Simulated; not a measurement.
Single-point calculation of Y$_{3}$Si$_{2}$F

System: Y$_{3}$Si$_{2}$F (P-6m2, 6 atoms in the cell).
Method: DFT, PBE, plane waves, PAW.

The structure was made by a generator, so it may or may not be a known phase. Figures and captions count atoms from 1; the log counts them from 0 in places.

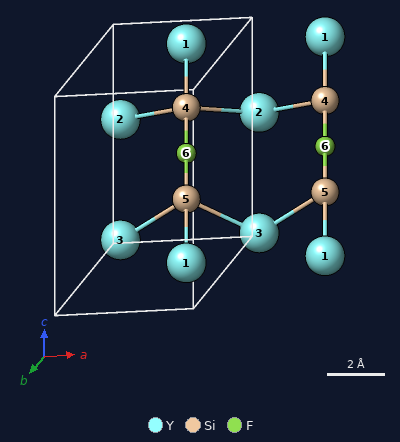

The structure (ball-and-stick view of the cell of the calculation, repeated 2 × 1 × 1, seen at an oblique angle; atoms are numbered from 1 in the order of the input).

## Input file
```yaml
crystal:
  lattice:
    - [4.8977414495, 0.0, 0.0]
    - [-2.4488707247, 4.2415685164, 0.0]
    - [0.0, 0.0, 9.3886838988]
  atoms:
    - { symbol: "Y", position: [0.6666666667, 0.3333333333, 0.0] }
    - { symbol: "Y", position: [0.3333333333, 0.6666666667, 0.7750993226] }
    - { symbol: "Y", position: [0.3333333333, 0.6666666667, 0.2249006774] }
    - { symbol: Si, position: [0.6666666667, 0.3333333333, 0.7088746435] }
    - { symbol: Si, position: [0.6666666667, 0.3333333333, 0.2911253565] }
    - { symbol: F, position: [0.6666666667, 0.3333333333, 0.5] }
basis:
  ecutwfc: "400 K"
kpoints:
  mp_grid: { grid: [12, 12, 4] }
hamiltonian:
  xc: pbe
scf:
  occupations: { method: gaussian, width: 0.1 }
  max_iter: 75
output:
  forces: true
  eigenvalues: true
  stress: true
```

Run on 1 thread of Arm Neoverse V2, 24 GiB of memory available, shared host.

Run as:
```bash
dft run input.yaml --threads 1 --pin off --max-ram 2560MiB --backend cpu --events-out ev --progress --plain --runs-dir out
```

## Log
```
Error: inconsistent input (basis.ecutwfc, kpoints): the smallest per-k basis holds n_pw = 0 plane waves (k-point 1, counted from 0 among those solved) but the deck needs at least 25 band(s) per channel, and no run solves more bands than the smallest per-k basis has plane waves; raise basis.ecutwfc until the smallest per-k basis, which caps the automatic band count, holds at least 25 plane waves
```

## Outcome

| quantity | value |
| --- | --- |
| outcome | refused by the program |
| space group (tolerance 0.01 Å) | P-6m2 (187) |

## What went wrong

A setting was made wrong on purpose: a cutoff in the wrong unit (`basis.ecutwfc`). The program refused the input: “inconsistent input (basis.ecutwfc, kpoints): the smallest per-k basis holds n_pw = 0 plane waves (k-point 1, counted from 0 among those solved) but the deck needs at least 25 band(s) per channel, and no run solves more bands than the smallest per-k basis has plane waves …”

The run behind this (6 atoms in its input) lasted 0.07 s of wall time on one thread of Arm Neoverse V2. The machine was shared, so the time is rough. The program was a development build.
